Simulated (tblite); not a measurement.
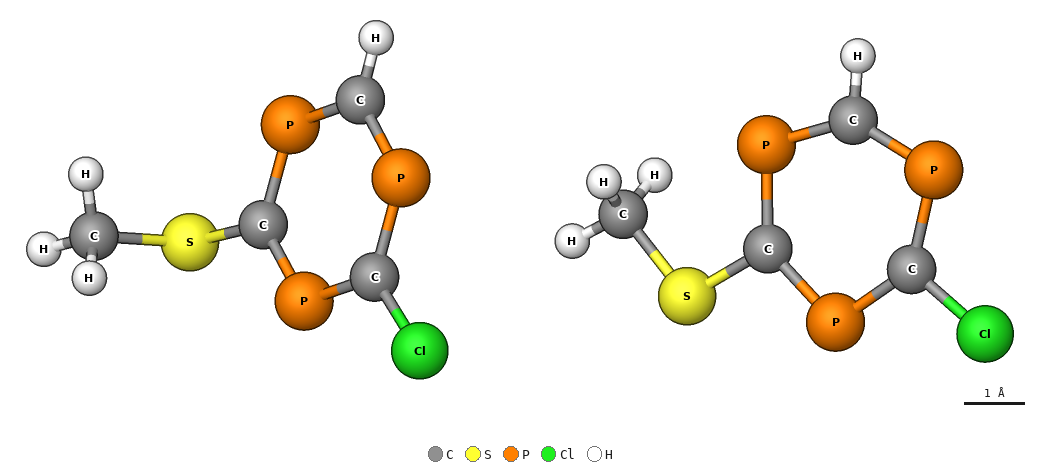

Two geometries of C₄H₄ClP₃S, drawn at one scale. One is the start of a relaxation, the other its converged end. A ball-and-stick model, seen at a tilt.

Theory: GFN2-xTB geometry optimisation, gas phase in tblite. 

Which of the two is the end point?

Answer. The right one is the relaxed one. After 135 geometry steps the energy has fallen by 1.711 eV. The largest move after the best rigid fit is that of an H atom, 1.63 Å. Largest moves by element: H 1.63 Å, S 1.48 Å, Cl 1.04 Å, P 0.96 Å, C 0.78 Å. Near-neighbour distances that change, for instance: C–H 1.128 → 1.085 Å, C–S 1.803 → 1.765 Å, C–Cl 1.773 → 1.746 Å, C–P 1.731 → 1.758 Å. Bond angles that change, for instance: C–P–C 123.5° → 102.9°, P–C–P 117.0° → 137.0°, P–C–P 119.2° → 137.0°. Groups turn about C–S by about 90°.

The GFN2-xTB geometry optimisation behind this (13 atoms in its input) took 1.7 s of wall time on one thread of Arm Neoverse V1, with a peak memory of 0.18 GiB. The host was shared with other jobs, which can slow a run.
